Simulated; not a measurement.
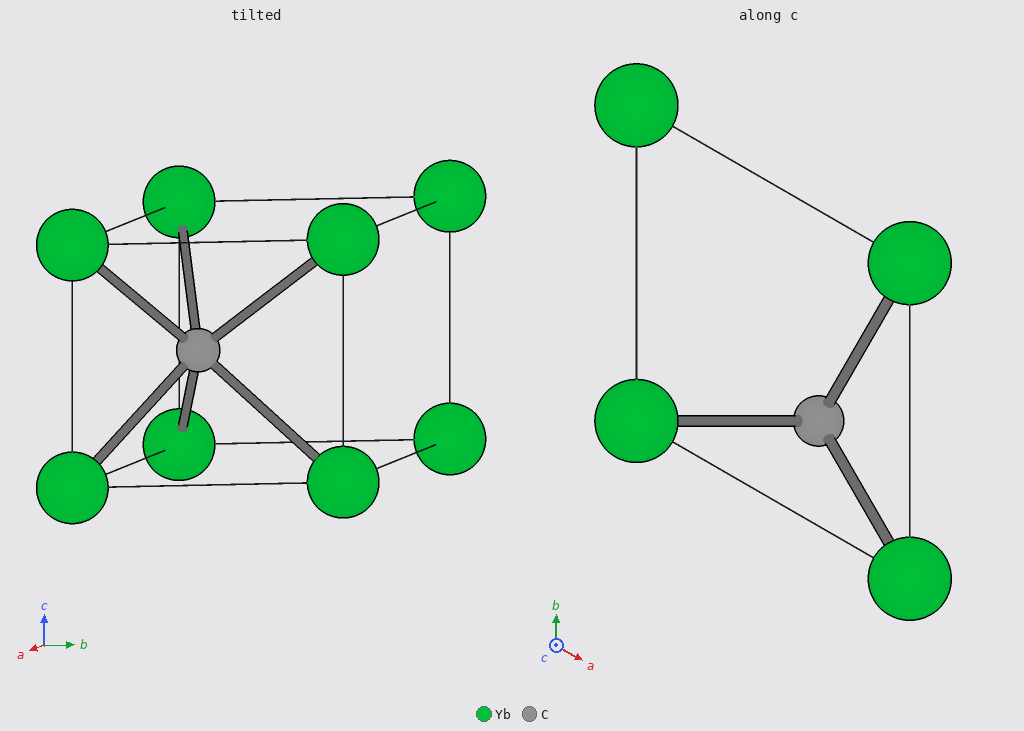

Crystal structure, ball-and-stick style, seen slightly off an axis and along the c axis. The wireframe shows the conventional unit cell.

YbC, tungsten carbide (WC) type, space group P-6m2 (No. 187), a = 3.430 Å, b = 3.430 Å, c = 3.098 Å, α = 90.00°, β = 90.00°, γ = 120.00°. Its origin is a structure type filled with these elements by a generator (whether the compound takes this form wasn't checked). Earlier steps of the study, as a rule a relaxation of our own, may have changed the cell and positions, so they can lie some per cent off the listed ones. It was run through an electronic-structure code as a DFT input.

This one geometry was computed with an electronic-structure code (DFT, plane waves, PAW) at three levels of theory: LDA, PBEsol and r2SCAN.

### Which level gives the highest pressure at this volume, and what does that say about its equilibrium volume?

Highest: r2SCAN (-1.0 GPa), which points to the largest equilibrium volume. Lowest, with the smallest volume: LDA (-8.4 GPa). Levels within 0.5 GPa of each other can't be told apart.

### How does the band gap change with the level of theory?

All levels give a metal.

### Collect the results in a table.

| level | cutoff (eV) | k-mesh of the run's cell | gap (eV) | pressure (GPa) | absolute moment (μB/atom) |
| --- | --- | --- | --- | --- | --- |
| LDA | 420 | 12×12×10 | metal | -8.4 | 0.00 |
| PBEsol | 420 | 12×12×10 | metal | -4.7 | 0.00 |
| r2SCAN | 500 | 12×12×10 | metal | -1.0 | 0.65 |

Gaps are taken on the k-mesh, the band path or extra points of each run.

Wall-clock times with 2 atoms in the input: PBEsol single point, 8.9 s; LDA single point, 11 s; r2SCAN single point, 51 s. They ran on 2 threads of Arm Neoverse V2. Launch command: `dft run input.yaml --threads 2 --pin off --max-ram 2662MiB --backend cpu --events-out ev --progress --plain --runs-dir out`. Each time covers all that its run computed. The hosts were shared, and the program was a development build.
